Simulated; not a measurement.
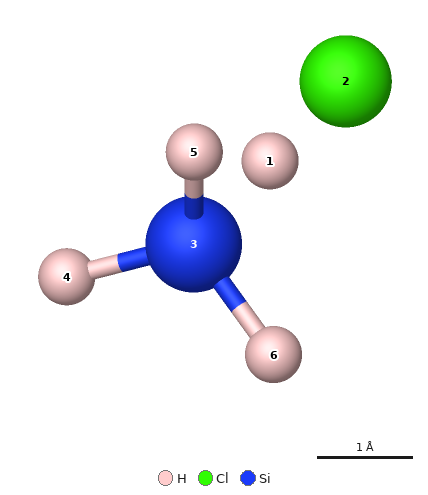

This is the input geometry for a constrained relaxation of SiH$_{4}$Cl (multiplicity 2). Style: ball-and-stick. Shown from a free direction.

The reaction that was planned forms H1–Si3 and breaks H1–Cl2 (atoms numbered from 1 in input order).

Level of theory: UKS PBE0-D4/def2-SVP.

Input file:
```yaml
crystal:
  periodic: [false, false, false]
  atoms:
    - {symbol: H, position_ang: [0.720200, -0.625400, -0.629200]}
    - {symbol: Cl, position_ang: [1.781300, -1.635800, -1.592800]}
    - {symbol: Si, position_ang: [-0.448200, 0.407700, 0.399400]}
    - {symbol: H, position_ang: [0.312400, 1.597900, 0.754200]}
    - {symbol: H, position_ang: [-0.785200, -0.427700, 1.542000]}
    - {symbol: H, position_ang: [-1.580400, 0.683300, -0.473600]}
basis:
  gaussian: {orbitals: def2-SVP}
magnetization: {spin_polarized: true, initial_magnetization: 1}
hamiltonian: {xc: pbe0, dispersion: d4}
relax: {f_tol: 0.08, max_steps: 120, escape_saddle: false, constraints: [{distance: [0, 2]}, {distance: [0, 1]}]}
```

Question: Where does the constrained relaxation end?

Answer: The optimiser took 3 steps. H4 moves most after the best rigid fit: 0.031 Å. By element the largest moves are H 0.031 Å, Cl 0.011 Å, Si 0.010 Å. Some distances before and after: Si3–H5 1.455 → 1.488 Å, Si3–H4 1.456 → 1.488 Å.

The structure at the end:

```xyz
6

H     0.7300   -0.6266   -0.6356
Cl    1.7840   -1.6453   -1.5982
Si   -0.4410    0.4030    0.3936
H     0.3232    1.6243    0.7651
H    -0.7928   -0.4437    1.5650
H    -1.6033    0.6883   -0.4900
```

The PBE0-D4/def2-SVP run behind this (6 atoms in its input) needed 3.3 s of wall time on 2 threads (processor not recorded). The program was a development build.
